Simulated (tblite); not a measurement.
# Run report: CF3 (charge +1), frequency calculation

- system: CF3, charge +1, SMILES FC(F)=[F+]
- method: GFN2-xTB harmonic vibrations, gas phase (tblite 0.8.0)

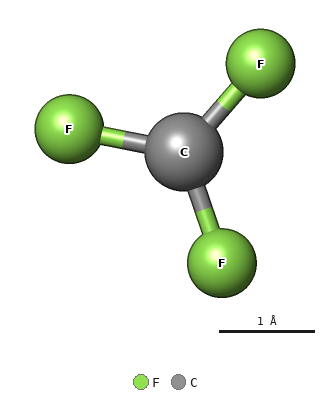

Fig. 1: The structure (ball-and-stick view, seen on its broad side).

**Summary**

| quantity | value |
| --- | --- |
| outcome | converged |
| total energy | −427.5148 eV |
| zero-point energy | 8.2070 kcal/mol |
| hardware | 1 CPU thread, shared host |
| peak memory | 0.4 GiB |

**The input**
```
{"job": {"kind": "ir", "xc": "GFN2-xTB", "basis": "xTB"}, "charge": 1, "multiplicity": 1}
F      1.097475    -0.594724    -0.281364
C      0.002459    -0.019321    -0.307063
F     -1.042733    -0.676175    -0.224724
F     -0.047572     1.212298    -0.414661
```

The first line tells a small driver script what to run in tblite; the rest is the geometry in Å.

Command:
```bash
OMP_NUM_THREADS=1 python <driver script> task.json out
```

**What the program printed**
```
mode    cm-1     km/mol
  1     495.2     28.79
  2     495.5     28.79
  3     623.5     90.50
  4     998.0      0.00
  5    1564.4    490.65
  6    1564.5    490.52
ZPE 34.340  H(298)-E 45.955  G(298)-E -29.494 kJ/mol  S 253.06 J/(mol K)
```

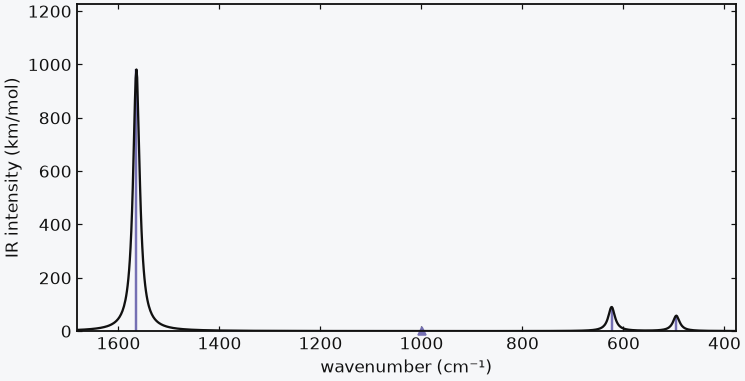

Fig. 2: Harmonic infrared spectrum, unscaled: sticks (degenerate modes added up, dark ones marked on the axis) with a Lorentzian envelope of 16 cm⁻¹ full width, scaled to the tallest stick. 6 modes from 495 to 1564 cm⁻¹, none imaginary. The strongest line is at 1564 cm⁻¹ (981 km/mol). All modes, in cm⁻¹ (km/mol): 495 (29), 496 (29), 624 (90), 998 (0.0), 1564 (491), 1564 (491).

The GFN2-xTB harmonic vibrations run behind this (4 atoms in its input) took 0.15 s of wall time on one thread of Arm Neoverse N1. The machine was shared with other jobs.
